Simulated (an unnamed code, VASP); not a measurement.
# Cross-check of BaO between VASP and the unnamed code

Wanted: the spread between two codes on one cell, functional and k mesh. The cell is taken from a series of runs on this material, whose earlier steps may have relaxed or scaled it; both programs get it as it stands.

Calculated with the unnamed code; plane waves, with VASP 6.6.1 beside it; zone-centre phonons at PBEsol.

## 1. The structure

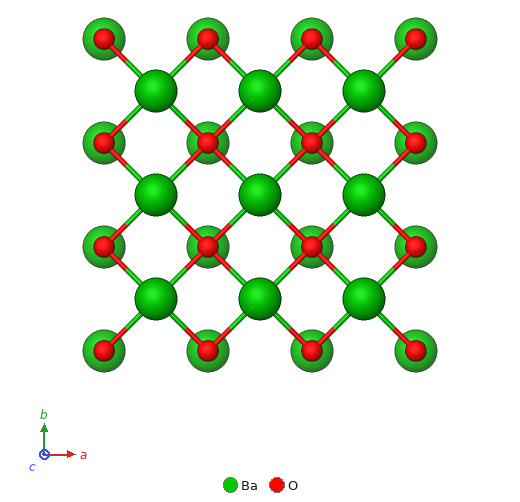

The starting structure, seen from above (barium green, oxygen red). 3×3×1 cells are drawn. Some periodic images of atoms are drawn too.

The cell holds 4 atoms: 2 Ba and 2 O. Its edges and angles: a = 3.772 Å, b = 3.772 Å, c = 29.340 Å, α = 90.0°, β = 90.0°, γ = 90.0°. Vacuum lies along c.

## 2. The unnamed code: zone-centre phonons, PBEsol

The unnamed code runs on its default PAW (the set named soft_2) files.

Second derivatives magnify differences that forces hide, and they need a tight electronic threshold.

File input.yaml:

```yaml
crystal:
  lattice:
    - [2.6669695998, 2.6669695998, 0.0]
    - [-2.6669695998, 2.6669695998, 0.0]
    - [0.0, 0.0, 29.340001]
  atoms:
    - { symbol: Ba, position: [0.0, 0.0, 0.2216812008] }
    - { symbol: Ba, position: [0.5, 0.5, 0.3158102601] }
    - { symbol: O, position: [0.5, 0.5, 0.2313398737] }
    - { symbol: O, position: [0.0, 0.0, 0.3061515872] }
  periodic: [true, true, false]
kpoints:
  mp_grid: { grid: [8, 8, 1] }
hamiltonian:
  xc: pbesol
scf:
  occupations: { method: fixed }
output:
  eigenvalues: true
phonons:
  method: dfpt
  dielectric: true
```

The run is started by

```console
dft run input.yaml --threads 8 --pin off --max-ram 14336MiB --backend cpu --events-out ev --progress --plain --runs-dir out
```

Numbers of over 12 decimals in the logs are rounded to 6 here.

Output:

```text
Warning: phonons.dielectric: true without phonons.rigid_motions: the static dielectric tensor ε⁰ will be withheld (ε∞, Z* and the rows of modes are given); for a crystal or a slab, whose only rigid motions are the translations, set phonons.rigid_motions: translations
Warning: crystal.symmetry: narrowed to the stabiliser of the run's FFT grids — unitary ops 16 → 8. A phonons.method: dfpt run fills in the rows of the dynamical matrix that it does not solve by its symmetry operations, which is exact only for operations that map its FFT grids onto themselves: filled in by any other, the frequencies could depend on the order in which like atoms are typed, or, by more than the grids' own error, on where the crystal sits among the grids' points. Excluded: 8 operations. The run can therefore solve more perturbations, solve them on more k-points, or both, and cost more. [rest of the remark cut]
Engine: dft, x86_64-unknown-linux-gnu
Pseudopotentials: kind: paw
Pseudopotential: Ba, paw, valence charge 10, recommended cutoff 420 eV (normal), Ba.paw
Pseudopotential: O, paw, valence charge 6, recommended cutoff 420 eV (normal), O.paw
Functional definition: PBEsol
  exchange = pbesol_x
  correlation = pbesol_c
Crystal: 4 atoms, lattice volume = 417.375 Å³
Basis set: ecut = 420 eV, 8099 PW (Γ), exchange–correlation on 54×54×400 points (8 copies of the dense FFT grid, shifted against one another)
Bands: 20, of which v1, the nominal top of the filled ones, is band 16 counted from 1 (15 counted from 0)
Symmetry: 16 space group operations
k-points: 21 of 64 (irreducible under 2 space group operations, time reversal used)
Non-local potential: Ba, projectors of the file, l = 0: 3, l = 1: 2, l = 2: 2, l = 3: 2
Non-local potential: O, projectors of the file, l = 0: 2, l = 1: 2, l = 2: 1
PAW form: soft (Blöchl's): semilocal exchange-correlation on the pseudo side does not see the compensation charge
PAW frozen core: Ba, regenerated for the run's functional, and the local potential with it (the file was generated under x = pbe(κ = 0.804, μ = 0.219515), c = pbe(β = 0.066725))
PAW frozen core: O, regenerated for the run's functional, and the local potential with it (the file was generated under x = pbe(κ = 0.804, μ = 0.219515), c = pbe(β = 0.066725))
PAW one-centre angular grid: Ba, 194 points (default); XC on 64 Gauss nodes
PAW one-centre angular grid: O, 110 points (default); XC on 64 Gauss nodes
Initial density: superposition of atomic densities (neutral atoms: chi_scale 0, normalization atom), corrected by the library's trained network
Initial wavefunctions: pseudopotential atomic-orbital guess
Functional: x = pbesol(κ = 0.804, μ = 0.123457), c = pbesol(β = 0.046)
SCF iter   1: F=—  HF=-12851.744843 eV  |F-HF|=—  |Δ(HF+E_count)|=         —  Δρ=5.78e-3  dr2=1.35e-1  ethr=1.77e-3  ⟨swp⟩=8.0  Hψ=2797  notcnv=0  defer=39
preconditioner: auto → Resta (q_TF=auto, 1.778 Å⁻¹)  ε∞=1.8  [insulator: Δε(μ)=1.464 eV  Ē_g=10.754 eV  n_scr=36 (ndim 8)  ℏωp=9.6 eV  f_vac=0.765  ε∞_Penn≈1.8  vacuum switching on, ρ_ref=8.4e-3 e/Å³]
SCF iter   2: F=—  HF=-12851.741816 eV  |F-HF|=—  |Δ(HF+E_count)|=   3.03e-3  Δρ=5.09e-3  dr2=1.04e-1  ethr=4.22e-4  ⟨swp⟩=3.5  Hψ=1078  notcnv=0  defer=42
SCF iter   3: F=—  HF=-12851.720736 eV  |F-HF|=—  |Δ(HF+E_count)|=   2.11e-2  Δρ=4.90e-4  dr2=8.30e-4  ethr=3.23e-4  ⟨swp⟩=2.7  Hψ=684  notcnv=0  defer=41
SCF iter   4: F=—  HF=-12851.722073 eV  |F-HF|=—  |Δ(HF+E_count)|=   1.34e-3  Δρ=9.74e-5  dr2=4.83e-5  ethr=2.59e-6  ⟨swp⟩=5.0  Hψ=1190  notcnv=0  defer=42
SCF iter   5: F=—  HF=-12851.722075 eV  |F-HF|=—  |Δ(HF+E_count)|=   1.92e-6  Δρ=2.45e-5  dr2=3.12e-6  ethr=1.51e-7  ⟨swp⟩=2.9  Hψ=844  notcnv=0  defer=42
SCF iter   6: F=—  HF=-12851.721860 eV  |F-HF|=—  |Δ(HF+E_count)|=   2.15e-4  Δρ=3.86e-6  dr2=1.12e-7  ethr=9.74e-9  ⟨swp⟩=3.1  Hψ=942  notcnv=0  defer=41
SCF iter   7: F=—  HF=-12851.721860 eV  |F-HF|=—  |Δ(HF+E_count)|=   4.65e-8  Δρ=1.62e-6  dr2=2.80e-8  ethr=3.49e-10  ⟨swp⟩=2.7  Hψ=815  notcnv=0  defer=41
SCF iter   8: F=—  HF=-12851.721860 eV  |F-HF|=—  |Δ(HF+E_count)|=   3.06e-9  Δρ=3.86e-7  dr2=1.29e-9  ethr=8.74e-11  ⟨swp⟩=3.1  Hψ=876  notcnv=0  defer=41
SCF iter   9: F=-12851.721860 eV  HF=-12851.721860 eV  |F-HF|=3.27e-11  |Δ(HF+E_count)|=  4.44e-10  Δρ=4.80e-8  dr2=1.08e-11  ethr=1.00e-12  ⟨swp⟩=24.6  Hψ=5403  notcnv=0
SCF 1 converged in 9 iterations: F = -12851.721860 eV  dr2 = 1.08e-11
  greatest PAW one-centre occupation: 0.956 electrons in one spin orbital (limit 2), on the Ba atom at site 1 (counted from 0), in its partial waves of l = 0
DFPT response loops at Γ: preconditioner auto → none (the input reference at scf.mixing.eps_inf says where Resta's filter doesn't serve); β = 0.50; Broyden in place of MSR1
── the response to a field inside a basis, on 8×8×1 k-points: an SCF that follows is theirs, and a resumed run solves both again ──
Bands: 17, of which v1, the nominal top of the filled ones, is band 16 counted from 1 (15 counted from 0)
k-points: 10 of 64 (irreducible under 8 space group operations)
Initial density: handed on by an earlier stage of this run
Initial wavefunctions: pseudopotential atomic-orbital guess (no wavefunctions were taken with the density)
Eigensolver: Dense (10 Hₖ)
SCF iter   1: F=—  HF=-12851.721110 eV  |F-HF|=—  |Δ(HF+E_count)|=         —  Δρ=1.25e-4  dr2=1.75e-5  ethr=1.00e-1
preconditioner: auto → Resta (q_TF=auto, 1.778 Å⁻¹)  ε∞=1.9  [insulator: Δε(μ)=1.807 eV  Ē_g=10.197 eV  n_scr=36 (ndim 8)  ℏωp=9.6 eV  f_vac=0.763  ε∞_Penn≈1.9  vacuum switching on, ρ_ref=7.5e-3 e/Å³]
SCF iter   2: F=—  HF=-12851.721110 eV  |F-HF|=—  |Δ(HF+E_count)|=   1.80e-7  Δρ=5.97e-5  dr2=1.34e-5  ethr=5.46e-8
SCF iter   3: F=—  HF=-12851.721109 eV  |F-HF|=—  |Δ(HF+E_count)|=   1.01e-6  Δρ=4.14e-5  dr2=2.79e-6  ethr=4.18e-8
SCF iter   4: F=—  HF=-12851.721109 eV  |F-HF|=—  |Δ(HF+E_count)|=   2.16e-7  Δρ=1.11e-5  dr2=1.86e-7  ethr=8.73e-9
SCF iter   5: F=-12851.721109 eV  HF=-12851.721109 eV  |F-HF|=1.52e-9  |Δ(HF+E_count)|=   1.68e-8  Δρ=1.66e-6  dr2=5.57e-9  ethr=5.81e-10
SCF 1 converged in 5 iterations: F = -12851.721109 eV  dr2 = 5.57e-9
  greatest PAW one-centre occupation: 0.956 electrons in one spin orbital (limit 2), on the Ba atom at site 0 (counted from 0), in its partial waves of l = 0
DFPT response loops at Γ: mixed as the last ones told, above
SCF converged after 9 iterations
Free energy (F): -12851.721860 eV
Harris-Foulkes:  -12851.721860 eV  (|F-HF|=3.27e-11)
Internal energy: -12851.721860 eV  (E = F + TS)
E sigma→0 (E₀):  -12851.721860 eV
Fermi energy:    -2.670588 eV
--- Per-component energies (eV) ---
  E_band       = -388.488465
  E_kinetic    = 689.989167
  E_local      = -38604.108575  (includes V_loc(G=0)·N_el)
  E_nonlocal   = 213.971635
  E_hartree    = 18959.367815
  E_xc         = -482.895134
  E_vxc        = -462.746658  (∫ρ·V_xc dr)
  E_paw        = -10584.957732  (= ΣΔE_a)
  E_vpaw       = -144.334581  (= ΣTr[D̂ρ^β])
  E_aug_tail   = 0.004758  (compensation charges beyond the density's cutoff)
  E_ewald      = 16956.532764
  E_core_change = 0.373442  (= ΣΔE_core)
  E_smearing   = -0.000000  (= −TS)
  E_closure    = -0.000000  (closes the sum)
  Σ components = -12851.721860   (vs F -12851.721860, Δ=0.00e0)
--- Band table (eV; the first three rows and the last of 21) ---
  k-point 0: bands = [... 12 lower, -3.0569, -3.0569, -3.0264, -3.0264, -0.9764 (-0.9769°), -0.5672 (-0.5703°), -0.1678, 0.4204]
  k-point 1: bands = [... 12 lower, -3.2365, -3.2314, -3.2307, -3.2284, -0.8042 (-0.8047°), -0.4173 (-0.4202°), 0.2355, 0.5909]
  k-point 2: bands = [... 12 lower, -3.6809, -3.6388, -3.5085, -3.4884, -0.3460 (-0.3464°), 0.0219 (0.0198°), 1.0781, 1.1881]
  k-point 20: bands = [... 12 lower, -3.0203, -3.0203, -2.6706, -2.6706, 0.9561, 0.9561, 2.3516, 2.3516]
  ° read free of the cell's end (the report's vacuum.weakly_bound_levels)
--- Phonons (Γ-DFPT): 8 representative perturbations + reference, on 21 of 64 k-points (Σ response iterations 33) ---
  ASR residual: 7.565e-5 → 0.000e0 eV/Å²; symmetrization residual: 3.596e-6 eV/Å²
  The last average, over the group as it would stand without the narrowing to the FFT grids, took up to 2.170e-6 eV/Å² of the zone centre's force constants
  ASR residual per site (eV/Å²): 9.71e-6 9.79e-6 7.49e-5 7.56e-5
  Γ frequencies (cm⁻¹): 0.00 0.00 0.00 79.95 79.95 147.98 165.24 165.24 178.41 178.41 269.56 418.36
  ε∞ (high-frequency dielectric tensor):
        1.666520    -0.000000     0.000000
       -0.000000     1.666520     0.000000
        0.000000     0.000000     1.183675
  α∞ (the layer's polarisability for a field applied outside it; Å, Gaussian; ε∞ is over the cell's 29.340 Å):
        1.556192    -0.000000     0.000000
       -0.000000     1.556192     0.000000
        0.000000     0.000000     0.428845
  ε⁰ (static dielectric tensor): not given — the deck does not say what the cell's rigid motions are, and on a molecule in a box or a wire the rigid rotations would enter the sum over the modes at Γ. For a crystal or a slab, whose only rigid motions are the translations, set phonons.rigid_motions: translations.
  Born effective charges Z* (e; rows j = field, columns β = displacement):
    site 0:
         2.76052   -0.00000    0.00000
         0.00000    2.76052    0.00000
         0.00000    0.00000    0.45063
    site 1:
         2.76052   -0.00000   -0.00000
         0.00000    2.76052   -0.00000
         0.00000    0.00000    0.45063
    site 2:
        -2.76052    0.00000   -0.00000
        -0.00000   -2.76052   -0.00000
        -0.00000    0.00000   -0.45063
    site 3:
        -2.76052   -0.00000    0.00000
         0.00000   -2.76052    0.00000
         0.00000   -0.00000   -0.45063
  Z* charge neutrality: 1.779e-3 e pre-enforcement
  solved inside a basis spanned on kpoints, on 8×8×1 k-points, its susceptibility summed on 12×12×1: ε∞ is read to err by 3.8e-3, Z* by 1.2e-2 e (field_mesh: kpoints solves on kpoints); Z* is corrected for what the basis lacks
  optical modes at Γ without the LO–TO term, one row a degenerate level:
      ω (cm⁻¹)  modes    IR ((D/Å)²/amu)
         79.95      2             0.0000
        147.98      1             0.0000
        165.24      2            49.0764
        178.41      2             0.0000
        269.56      1             0.0000
        418.36      1             0.6539
```

It took 35 s on 8 threads of Intel Xeon Platinum 8488C (Sapphire Rapids), shared host; peak memory 1.6 GiB.

[end of part 1 of 3]

[Lines on the potential files, build, host, timing and source positions are cut from VASP's logs without a mark.]

[Logs are printed without paths, hosts, clocks, repeated set-up lines and the standing remarks that a program may print on its own settings, such as how far it seeks lower states.]

[Hosts, paths, dates, database ids (printed as entryN), source tags and the programs' standing remarks are cut or masked in the printed files.]
